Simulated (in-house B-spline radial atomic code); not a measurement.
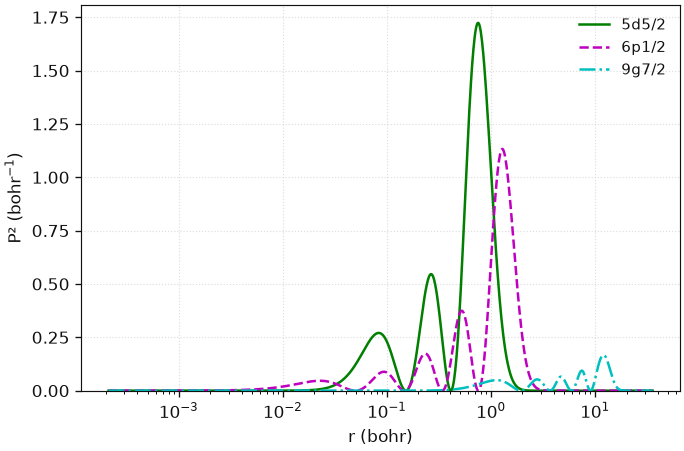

Am⁹⁺ (Z = 95, 86 electrons) in the configuration [Xe] 4f14 5d9 5f3 6s2 6p3 9g1 (5d3/2: 4, 5d5/2: 5, 5f7/2: 3, 6p1/2: 2, 6p3/2: 1, 9g7/2: 1). The calculation used an in-house B-spline radial code at this level: Dirac-Hartree-Fock, average of configuration, Fermi nucleus, basis-set limit.

```
Z = 95
electrons = 86.0
configuration = 1s2 2s2 2p6 3s2 3p6 3d10 4s2 4p6 4d10 4f14 5s2 5p6 5d-4 5d+5 5f+3 6s2 6p-2 6p+1 9g-1
hamiltonian = dirac
method = hf
spin_polarised = False
nucleus = fermi
rms_radius = 5.9048
mass_number = 243
atomic_mass = 243.061379889
speed_of_light = 137.035999084
```

The plot shows the radial probability densities P² (large components) of 9g7/2, 5d5/2 and 6p1/2.

Q: Read the plot.

Answer: 5d5/2: outer maximum at 0.748 bohr, ⟨r⟩ = 0.811 bohr, 2 nodes, eigenvalue −275.1 eV; 6p1/2: outer maximum at 1.28 bohr, ⟨r⟩ = 1.34 bohr, 4 nodes, eigenvalue −167.5 eV; 9g7/2: outer maximum at 11.8 bohr, ⟨r⟩ = 10.2 bohr, 4 nodes, eigenvalue −18.1 eV.

The calculation behind this took 1.3 s (wall time) on one thread (processor not recorded).
